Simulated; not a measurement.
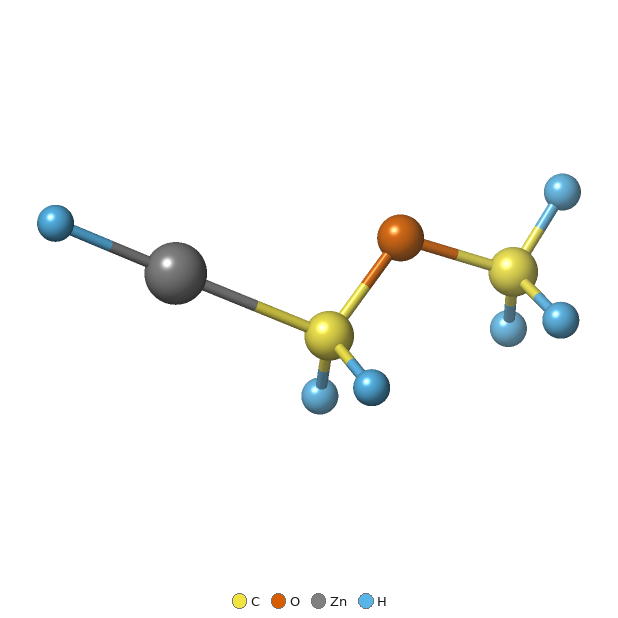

The picture shows the input geometry.

The calculation was set up as follows.

```yaml
crystal:
  periodic: [false, false, false]
  atoms:
    - {symbol: C, position_ang: [-0.778691, 1.010622, 1.021982]}
    - {symbol: O, position_ang: [-0.365595, -0.247187, 0.565263]}
    - {symbol: C, position_ang: [0.426959, -0.163349, -0.606494]}
    - {symbol: Zn, position_ang: [0.918134, -1.996769, -1.109924]}
    - {symbol: H, position_ang: [-1.379432, 0.860924, 1.920831]}
    - {symbol: H, position_ang: [0.081726, 1.649351, 1.268582]}
    - {symbol: H, position_ang: [-1.386515, 1.530695, 0.267545]}
    - {symbol: H, position_ang: [1.318944, 0.457478, -0.421402]}
    - {symbol: H, position_ang: [-0.132699, 0.340428, -1.411672]}
    - {symbol: H, position_ang: [1.297169, -3.442194, -1.494703]}
basis:
  gaussian: {orbitals: "6-31G*"}
hamiltonian: {xc: {name: BLYP}, dispersion: d4}
md: {timestep: 1 fs, n_steps: 50, ensemble: nvt_nose_hoover, temperature: 1000, initial_velocities: maxwell_boltzmann, seed: 640}
```

Command:

```sh
dft run in.yaml --threads 4 --pin off --events-out ev --progress --plain --max-ram 10444MiB
```

Output (its end):

```
mean field -52628.07865023 eV, -1934.0462178031 hartree, gradient 1.6e-5 eV, S^2 0.000000; 1 other end points of the search recorded, 0 dependent functions left out
the calculation of the forces begins
reference -52628.07899370 eV, -1934.0462304254 hartree; 28, 28 occupied and 65, 65 virtual orbitals, 1123 factors
md step    50: t =    50.00 fs  T =   568.5 K  F+E_penalty+E_count = -52628.43371800 eV  E_kin = 0.587854 eV  conserved = -52627.91302021 eV  (30 SCF iters, 5 dispersion substeps)
Total energy: -52628.43406147 eV, -1934.0592789252 hartree
Atom 0 at    -0.533945     0.853051     1.220355 Å, force     0.347396     0.110952    -0.608514 eV/Å
Atom 1 at    -0.528288    -0.281010     0.286217 Å, force     1.115346     0.561926     0.321097 eV/Å
Atom 2 at     0.315038    -0.106068    -0.948229 Å, force    -0.124885     0.800779     0.455166 eV/Å
Atom 3 at     0.917889    -1.966288    -1.027080 Å, force     0.252760     0.734910    -0.157760 eV/Å
Atom 4 at    -1.174018     0.486826     2.060018 Å, force     0.316916     0.388229    -0.278803 eV/Å
Atom 5 at     0.567161     1.125183     1.676764 Å, force    -2.269278    -0.309327    -1.237656 eV/Å
Atom 6 at    -1.092733     1.722027     0.660036 Å, force     1.256358    -0.807974     1.187787 eV/Å
Atom 7 at     1.115603     0.708978    -0.849922 Å, force    -0.276564    -1.034399     0.571760 eV/Å
Atom 8 at    -0.310814     0.405331    -1.699780 Å, force    -0.338715    -0.467051    -0.331537 eV/Å
Atom 9 at     1.709441    -3.296832    -0.954020 Å, force    -0.279335     0.021956     0.078459 eV/Å
Dipole moment:    -0.009629     0.264318     0.001539 e Å
```

The calculation finished and met its thresholds.

Run time: the calculation behind this (10 atoms in its input) needed 44 s on 4 threads of Arm Neoverse V2. The host was shared, and the program was a development build.
